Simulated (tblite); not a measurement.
**Run report: C5H11AlS, geometry relaxation (part 4 of 4)**

The same run, continued: C5H11AlS, SMILES [AlH3-][S@@+]1C[C@H]2C[C@H]2C1; GFN2-xTB geometry optimisation, gas phase (tblite 0.8.0). 

Geometry of the input (Å):
```
Al 2.9602  -0.5193  -0.2016
S  0.9520  0.4190  -0.1606
C  -0.1898  -0.2951  -1.3178
C  -1.4839  0.1340  -0.7024
C  -2.2885  -0.7846  0.1902
C  -1.3786  0.2570  0.7663
C  -0.0171  -0.0746  1.2685
H  3.8848  0.3043  -1.2261
H  3.6248  -0.2832  1.2443
H  2.9234  -2.0785  -0.5219
H  -0.1156  -1.3989  -1.2179
H  -0.0331  0.0621  -2.3442
H  -2.1247  0.8126  -1.2988
H  -1.9537  -1.8241  0.3720
H  -3.3661  -0.5358  0.3875
H  -1.8147  1.1959  1.2016
H  0.0751  -1.1684  1.4310
H  0.3367  0.5191  2.1184
```

Trajectory as extended XYZ, continued
```
18
Properties=species:S:1:pos:R:3:forces:R:3 step=94 energy=-561.56845
Al    2.5260   -1.0331   -0.0511    0.0030   0.0020  -0.0120
S     1.0757    0.9270   -0.1888   -0.0030  -0.0050   0.0160
C    -0.0870    0.1965   -1.4007   -0.0010  -0.0040  -0.0030
C    -1.4214    0.0693   -0.7072    0.0030   0.0040   0.0010
C    -1.6618   -1.1310    0.1573    0.0120   0.0080  -0.0010
C    -1.3177    0.1843    0.7884   -0.0020  -0.0020   0.0070
C     0.0974    0.4024    1.2656   -0.0060   0.0060   0.0000
H     3.1756   -0.7910   -1.4572   -0.0050  -0.0030   0.0040
H     3.1883   -0.5586    1.2907    0.0020  -0.0050  -0.0030
H     1.4330   -2.1620    0.0527    0.0050  -0.0030  -0.0030
H     0.3145   -0.7695   -1.7254    0.0020   0.0010  -0.0070
H    -0.1282    0.8752   -2.2503    0.0050  -0.0080   0.0030
H    -2.2596    0.5219   -1.2184   -0.0040   0.0010   0.0000
H    -0.9070   -1.9028    0.1645    0.0000  -0.0010   0.0010
H    -2.6718   -1.4995    0.2551    0.0120   0.0000   0.0010
H    -2.0833    0.7172    1.3347   -0.0040   0.0030   0.0020
H     0.5529   -0.5071    1.6776   -0.0160   0.0100  -0.0020
H     0.1654    1.2021    2.0006   -0.0020  -0.0040  -0.0030
18
Properties=species:S:1:pos:R:3:forces:R:3 step=97 energy=-561.56860
Al    2.5256   -1.0340   -0.0528    0.0060   0.0070  -0.0140
S     1.0746    0.9277   -0.1844    0.0080  -0.0080  -0.0120
C    -0.0856    0.1958   -1.3989    0.0130   0.0110   0.0110
C    -1.4208    0.0706   -0.7074   -0.0030  -0.0070   0.0010
C    -1.6607   -1.1303    0.1560   -0.0030  -0.0030   0.0050
C    -1.3199    0.1846    0.7888   -0.0030   0.0100  -0.0070
C     0.0942    0.4030    1.2674   -0.0030   0.0030   0.0070
H     3.1683   -0.7933   -1.4627   -0.0100  -0.0040   0.0050
H     3.1983   -0.5575    1.2831   -0.0030  -0.0070  -0.0020
H     1.4332   -2.1632    0.0588    0.0070   0.0010  -0.0040
H     0.3165   -0.7703   -1.7229    0.0000   0.0010   0.0010
H    -0.1243    0.8738   -2.2486    0.0030   0.0030  -0.0090
H    -2.2585    0.5233   -1.2195    0.0010  -0.0040   0.0010
H    -0.9045   -1.9010    0.1648   -0.0010   0.0020  -0.0010
H    -2.6698   -1.5013    0.2513    0.0020  -0.0010   0.0050
H    -2.0858    0.7188    1.3338   -0.0050  -0.0080  -0.0020
H     0.5497   -0.5063    1.6783   -0.0120  -0.0050   0.0100
H     0.1609    1.2013    2.0033    0.0010   0.0080   0.0050
18
Properties=species:S:1:pos:R:3:forces:R:3 step=99 energy=-561.56872
Al    2.5246   -1.0341   -0.0550    0.0030   0.0010   0.0040
S     1.0742    0.9280   -0.1808    0.0140  -0.0010  -0.0090
C    -0.0832    0.1964   -1.3969    0.0020   0.0050  -0.0010
C    -1.4200    0.0717   -0.7078    0.0030  -0.0030   0.0000
C    -1.6593   -1.1300    0.1545   -0.0080  -0.0030   0.0070
C    -1.3216    0.1852    0.7887    0.0030   0.0030  -0.0050
C     0.0916    0.4035    1.2700    0.0020   0.0020   0.0000
H     3.1578   -0.7976   -1.4684   -0.0040   0.0010  -0.0080
H     3.2059   -0.5554    1.2760   -0.0040  -0.0070  -0.0040
H     1.4335   -2.1638    0.0655    0.0070   0.0020  -0.0040
H     0.3187   -0.7704   -1.7203    0.0000   0.0030   0.0070
H    -0.1199    0.8725   -2.2484    0.0010   0.0080  -0.0010
H    -2.2575    0.5246   -1.2204    0.0070  -0.0100  -0.0010
H    -0.9022   -1.9000    0.1635    0.0010   0.0080   0.0000
H    -2.6673   -1.5035    0.2474   -0.0100   0.0000   0.0090
H    -2.0884    0.7186    1.3336   -0.0040  -0.0130  -0.0080
H     0.5462   -0.5060    1.6813   -0.0110  -0.0040   0.0110
H     0.1580    1.2019    2.0061   -0.0020   0.0070   0.0020
18
Properties=species:S:1:pos:R:3:forces:R:3 step=102 energy=-561.56889
Al    2.5238   -1.0345   -0.0578   -0.0010  -0.0140   0.0060
S     1.0757    0.9282   -0.1769   -0.0050   0.0010   0.0160
C    -0.0800    0.1982   -1.3948   -0.0090  -0.0080  -0.0090
C    -1.4184    0.0721   -0.7082    0.0050   0.0020  -0.0040
C    -1.6578   -1.1302    0.1536    0.0030   0.0040  -0.0050
C    -1.3234    0.1861    0.7880    0.0050  -0.0090   0.0040
C     0.0884    0.4056    1.2734    0.0050   0.0000  -0.0050
H     3.1453   -0.8038   -1.4765    0.0000   0.0060  -0.0160
H     3.2169   -0.5565    1.2661   -0.0020  -0.0030   0.0020
H     1.4327   -2.1630    0.0725    0.0060   0.0020  -0.0030
H     0.3217   -0.7693   -1.7165    0.0030   0.0040   0.0040
H    -0.1144    0.8731   -2.2478   -0.0020   0.0050   0.0140
H    -2.2557    0.5237   -1.2219    0.0040  -0.0040  -0.0090
H    -0.8979   -1.8971    0.1625    0.0000  -0.0010   0.0050
H    -2.6649   -1.5073    0.2440   -0.0040   0.0080   0.0090
H    -2.0930    0.7161    1.3318   -0.0050  -0.0010  -0.0050
H     0.5397   -0.5044    1.6874   -0.0020   0.0070   0.0050
H     0.1528    1.2046    2.0093   -0.0020   0.0010  -0.0100
18
Properties=species:S:1:pos:R:3:forces:R:3 step=105 energy=-561.56904
Al    2.5235   -1.0373   -0.0600    0.0030   0.0040  -0.0100
S     1.0766    0.9290   -0.1722   -0.0080  -0.0070   0.0010
C    -0.0778    0.1993   -1.3930    0.0070   0.0020   0.0100
C    -1.4168    0.0721   -0.7089   -0.0070  -0.0040  -0.0030
C    -1.6564   -1.1303    0.1529    0.0030  -0.0040  -0.0020
C    -1.3249    0.1862    0.7875   -0.0080   0.0040  -0.0030
C     0.0856    0.4077    1.2751   -0.0080  -0.0070   0.0090
H     3.1350   -0.8077   -1.4849   -0.0050   0.0040  -0.0030
H     3.2261   -0.5587    1.2578    0.0010  -0.0020   0.0070
H     1.4325   -2.1631    0.0785   -0.0010  -0.0060  -0.0020
H     0.3257   -0.7676   -1.7136    0.0050  -0.0020  -0.0060
H    -0.1106    0.8755   -2.2446   -0.0020   0.0050   0.0040
H    -2.2536    0.5217   -1.2246   -0.0020   0.0010  -0.0110
H    -0.8942   -1.8948    0.1634   -0.0040  -0.0110   0.0040
H    -2.6631   -1.5092    0.2439    0.0080   0.0100   0.0000
H    -2.0976    0.7141    1.3287    0.0010   0.0060   0.0000
H     0.5343   -0.5020    1.6912    0.0120  -0.0010   0.0090
H     0.1467    1.2067    2.0110    0.0030   0.0100  -0.0060
18
Properties=species:S:1:pos:R:3:forces:R:3 step=107 energy=-561.56916
Al    2.5244   -1.0399   -0.0625    0.0010   0.0180  -0.0090
S     1.0765    0.9279   -0.1683    0.0090  -0.0030  -0.0110
C    -0.0762    0.2000   -1.3913    0.0090   0.0040   0.0080
C    -1.4163    0.0718   -0.7097   -0.0040  -0.0050   0.0020
C    -1.6548   -1.1304    0.1522   -0.0030  -0.0070   0.0110
C    -1.3266    0.1867    0.7869   -0.0070   0.0050  -0.0040
C     0.0829    0.4090    1.2772   -0.0100  -0.0040   0.0090
H     3.1287   -0.8091   -1.4910   -0.0060   0.0030   0.0040
H     3.2317   -0.5619    1.2536    0.0010  -0.0040   0.0010
H     1.4332   -2.1640    0.0801   -0.0040  -0.0120  -0.0020
H     0.3285   -0.7663   -1.7122    0.0010  -0.0030  -0.0100
H    -0.1085    0.8777   -2.2416    0.0010   0.0040  -0.0010
H    -2.2527    0.5198   -1.2277    0.0010  -0.0010  -0.0050
H    -0.8916   -1.8940    0.1648   -0.0060  -0.0080   0.0010
H    -2.6610   -1.5098    0.2446    0.0010   0.0020  -0.0080
H    -2.1013    0.7136    1.3265    0.0060   0.0040   0.0010
H     0.5310   -0.4996    1.6961    0.0100  -0.0020   0.0100
H     0.1431    1.2101    2.0108    0.0000   0.0100   0.0020
18
Properties=species:S:1:pos:R:3:forces:R:3 step=110 energy=-561.56929
Al    2.5256   -1.0408   -0.0651   -0.0070  -0.0020   0.0030
S     1.0774    0.9251   -0.1665    0.0040   0.0010   0.0030
C    -0.0754    0.2006   -1.3903   -0.0030  -0.0050  -0.0060
C    -1.4164    0.0708   -0.7099    0.0080  -0.0020   0.0020
C    -1.6534   -1.1309    0.1533   -0.0010   0.0020   0.0030
C    -1.3282    0.1877    0.7866    0.0060  -0.0040   0.0050
C     0.0803    0.4108    1.2797    0.0080   0.0070  -0.0040
H     3.1286   -0.8084   -1.4937   -0.0030   0.0070   0.0030
H     3.2345   -0.5691    1.2532   -0.0020  -0.0010  -0.0080
H     1.4329   -2.1654    0.0752    0.0030  -0.0030  -0.0020
H     0.3290   -0.7652   -1.7140   -0.0010   0.0020  -0.0070
H    -0.1080    0.8803   -2.2394    0.0030   0.0000   0.0040
H    -2.2528    0.5167   -1.2304    0.0070  -0.0040   0.0030
H    -0.8892   -1.8935    0.1670   -0.0070  -0.0050   0.0030
H    -2.6591   -1.5109    0.2452   -0.0080  -0.0060  -0.0080
H    -2.1040    0.7138    1.3253    0.0030   0.0050   0.0020
H     0.5285   -0.4960    1.7034   -0.0010   0.0090   0.0020
H     0.1409    1.2163    2.0088   -0.0080  -0.0010   0.0020
18
Properties=species:S:1:pos:R:3:forces:R:3 step=112 energy=-561.56938
Al    2.5250   -1.0413   -0.0666   -0.0050  -0.0200   0.0050
S     1.0788    0.9239   -0.1655   -0.0120   0.0010   0.0090
C    -0.0745    0.2008   -1.3899   -0.0010  -0.0050  -0.0040
C    -1.4154    0.0695   -0.7097    0.0060  -0.0020  -0.0020
C    -1.6528   -1.1315    0.1549    0.0000   0.0030  -0.0110
C    -1.3288    0.1879    0.7867    0.0080  -0.0020   0.0030
C     0.0791    0.4129    1.2808    0.0110   0.0060  -0.0020
H     3.1273   -0.8075   -1.4954   -0.0040   0.0080   0.0030
H     3.2366   -0.5740    1.2519   -0.0040   0.0020  -0.0090
H     1.4324   -2.1674    0.0726    0.0070   0.0060  -0.0020
H     0.3299   -0.7641   -1.7166    0.0000   0.0030  -0.0030
H    -0.1075    0.8827   -2.2371    0.0010   0.0000   0.0010
H    -2.2518    0.5136   -1.2320    0.0070  -0.0040   0.0080
H    -0.8884   -1.8940    0.1692   -0.0050  -0.0050   0.0060
H    -2.6585   -1.5122    0.2445   -0.0040  -0.0020  -0.0040
H    -2.1051    0.7143    1.3244    0.0020   0.0050   0.0010
H     0.5272   -0.4923    1.7077   -0.0010   0.0070  -0.0010
H     0.1377    1.2201    2.0081   -0.0050  -0.0010  -0.0010
18
Properties=species:S:1:pos:R:3:forces:R:3 step=115 energy=-561.56952
Al    2.5226   -1.0443   -0.0701    0.0040  -0.0080   0.0010
S     1.0800    0.9237   -0.1594   -0.0050   0.0060  -0.0030
C    -0.0702    0.2016   -1.3875    0.0060   0.0030   0.0050
C    -1.4120    0.0676   -0.7102   -0.0010  -0.0040  -0.0020
C    -1.6514   -1.1327    0.1545   -0.0020  -0.0030  -0.0010
C    -1.3300    0.1876    0.7864   -0.0010   0.0010  -0.0050
C     0.0762    0.4158    1.2841   -0.0060  -0.0040   0.0060
H     3.1108   -0.8082   -1.5050   -0.0040   0.0040   0.0050
H     3.2460   -0.5762    1.2410   -0.0020   0.0010  -0.0040
H     1.4330   -2.1705    0.0792   -0.0020   0.0010  -0.0020
H     0.3362   -0.7614   -1.7170    0.0010  -0.0020  -0.0010
H    -0.1023    0.8867   -2.2320   -0.0010  -0.0010  -0.0060
H    -2.2473    0.5094   -1.2358   -0.0010   0.0020   0.0080
H    -0.8880   -1.8961    0.1724    0.0000   0.0030   0.0060
H    -2.6576   -1.5138    0.2411    0.0020   0.0050  -0.0040
H    -2.1077    0.7154    1.3212    0.0030  -0.0060  -0.0050
H     0.5239   -0.4871    1.7150    0.0020  -0.0040   0.0040
H     0.1289    1.2242    2.0103    0.0050   0.0060  -0.0020
```

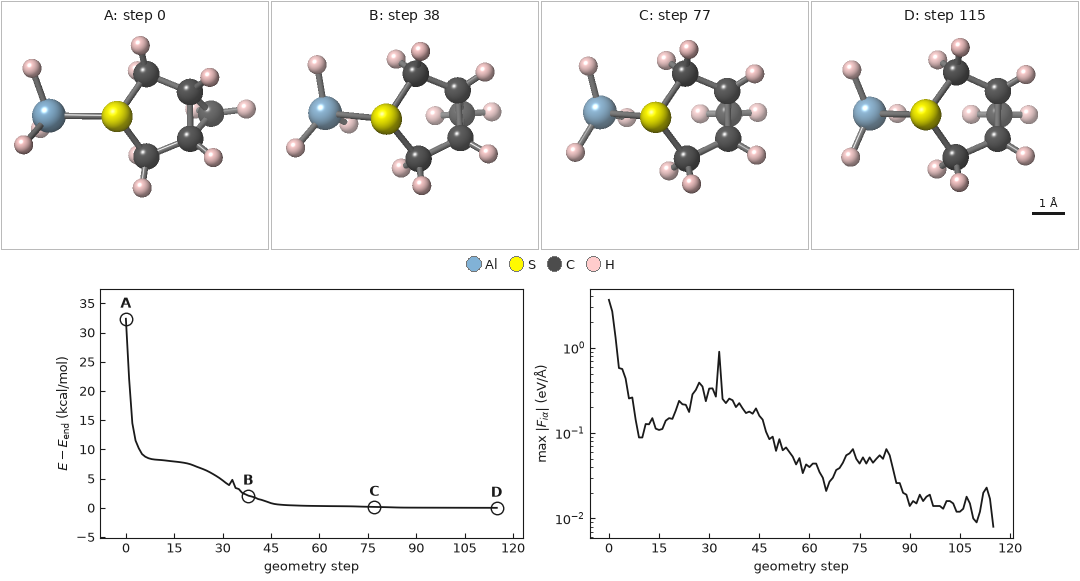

*Frames of the relaxation (ball-and-stick view, seen on its broad side) above the curves, on which the letters mark them (steps are counted from 0).*

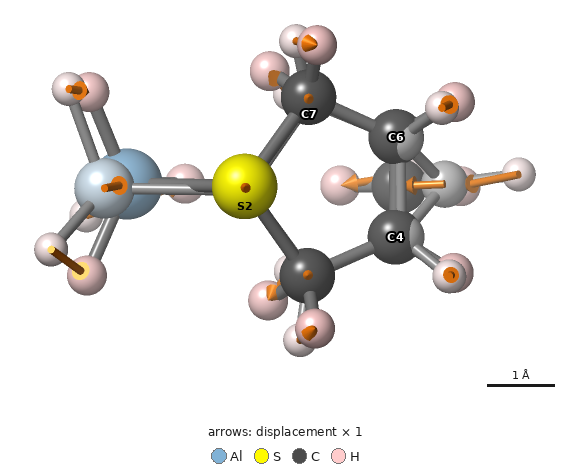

*Start (faint) and end (solid) with the displacements as orange arrows, at true length (ball-and-stick view, seen on its broad side). The two geometries are laid on each other by the best rigid fit.*

The largest move after the best rigid fit is that of H10, 1.62 Å. Largest moves by element: H 1.62 Å, C 0.72 Å, Al 0.71 Å, S 0.52 Å. Among the contacts that change: Al1–S2 2.217 → 2.442 Å, S2–C3 1.776 → 1.831 Å, C5–H15 1.123 → 1.079 Å, Al1–H8 1.607 → 1.569 Å. Among the angles that change: Al1–S2–C3 113.6° → 94.5°, Al1–S2–C7 112.8° → 94.1°, H8–Al1–H9 105.1° → 123.1°. Over 115 geometry steps the energy falls by 32.4 kcal/mol. Largest force component: 3.7 eV/Å at the start, 0.008 eV/Å at the end. (Atoms are counted from 1 in the order of the input.)

Key numbers

| quantity | value |
| --- | --- |
| outcome | converged |
| total energy | −561.5695 eV |
| hardware | 1 CPU thread, shared host |
| wall time | 1.4 s |
| peak memory | 0.18 GiB |

Hardware used: one thread of Arm Neoverse N1. The machine was shared with other jobs.
